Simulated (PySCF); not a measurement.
# SbO (doublet): what the fields show

```xyz
2

Sb    0.0000    0.0000   -0.2118
O     0.0000    0.0000    1.6012
```

Core potentials replace the inner electrons of Sb.

Method: PBE0/def2-TZVPPD, non-relativistic Hamiltonian with scalar-relativistic core potentials where named, at a bond length of 1.813 Å (PySCF).

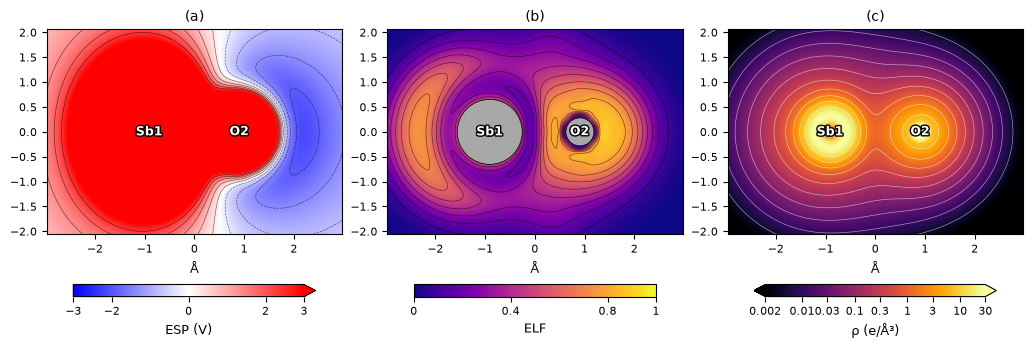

Figure 1. (a) electrostatic potential; (b) electron localisation function; (c) electron density on a plane that holds the molecular axis. Grey discs cover the atomic cores in the ELF map.

Describe what can be read from this map.

Answer.
- The plane passes through Sb and O nuclei.
- Sb–O (1.81 Å): ρ is about 1.2 e/Å³ halfway; the ELF peaks at about 0.80 in the valence shell of O, 0.6 Å from its nucleus, and drops to about 0.15 between the two atoms.
- The ELF also peaks beside O2, away from the bonds: non-bonding electrons, paired or unpaired.
- In this plane, outside the dense part of the molecule, the potential is most negative (−2.1 V) near O2.

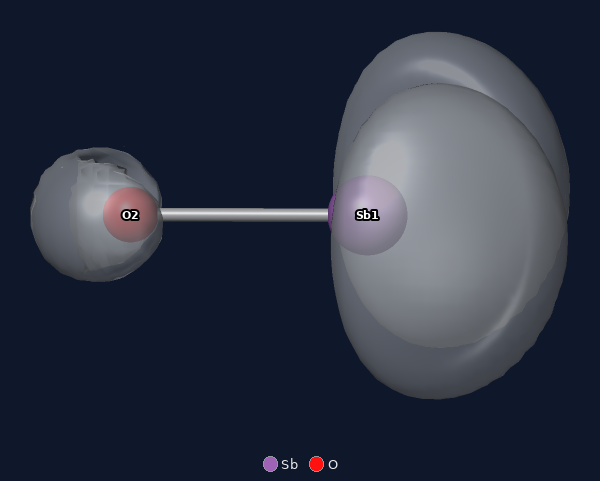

Figure 2. Isosurface of the ELF at 0.85 (grey), seen from one side. Only the valence region is drawn (cores and ρ < 0.01 e/Å³ removed).

Identify the bonds, lone pairs and shells in this picture.

Answer. The ELF exceeds this value in one lobe on O, pointing away from the bonds (non-bonding electrons, which may merge into one lobe) and two lobes on Sb, pointing away from the bonds (non-bonding electrons).

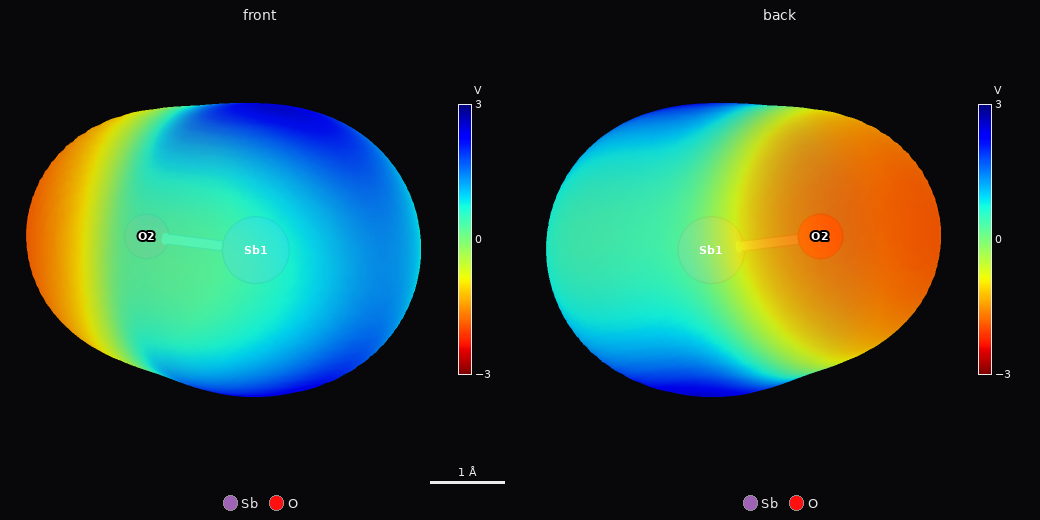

Figure 3. The molecular electrostatic potential painted on the density surface at 0.002 e/bohr³, seen from the front and from behind; red is negative and blue positive.

Describe the electrostatic potential map.

Answer. The most negative region (about −1.9 V) lies over O2, the most positive (about +2.5 V) over Sb1. O2 is a likely acceptor of a hydrogen bond.
